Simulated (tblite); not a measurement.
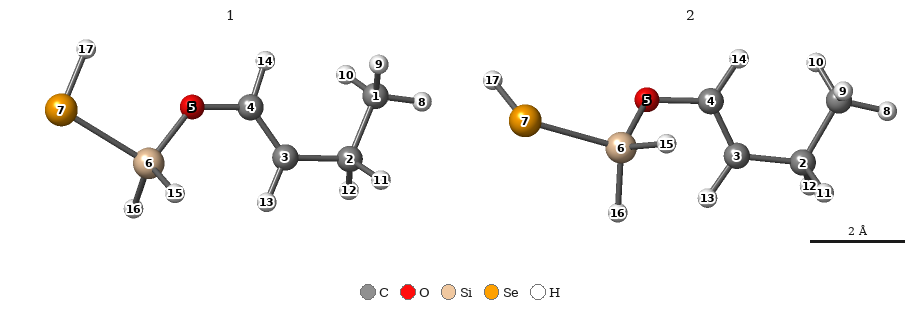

Two geometries of C$_{4}$H$_{10}$OSeSi, drawn at one scale. One is the start of a relaxation, the other its converged end. The picture is a ball-and-stick view, seen at a tilt.

The calculation used tblite 0.8.0, GFN2-xTB geometry optimisation, gas phase. 

**Which one is relaxed?**

Structure 1 is the relaxed one. The atom that moves furthest after the best rigid fit is H17 (1.38 Å). By element the largest moves are H 1.38 Å, O 0.54 Å, Se 0.51 Å, C 0.51 Å, Si 0.48 Å. Among the contacts that change: Se7–H17 1.551 → 1.431 Å, O5–Si6 1.721 → 1.619 Å, C4–O5 1.407 → 1.354 Å, C1–H9 1.130 → 1.087 Å. Bond angles that change, for instance: C4–O5–Si6 118.1° → 131.0°, O5–Si6–Se7 113.1° → 100.4°, Si6–Se7–H17 107.9° → 96.3°. Among other motions, groups turn about C4–O5 by about 60°, Si6–Se7 by about 25°. The energy falls by 18.6 kcal/mol in 138 geometry steps.

The GFN2-xTB geometry optimisation behind this (17 atoms in its input) took 1.8 s of wall time on one thread of Arm Neoverse N1, with a peak memory of 0.18 GiB. The host was shared with other jobs.
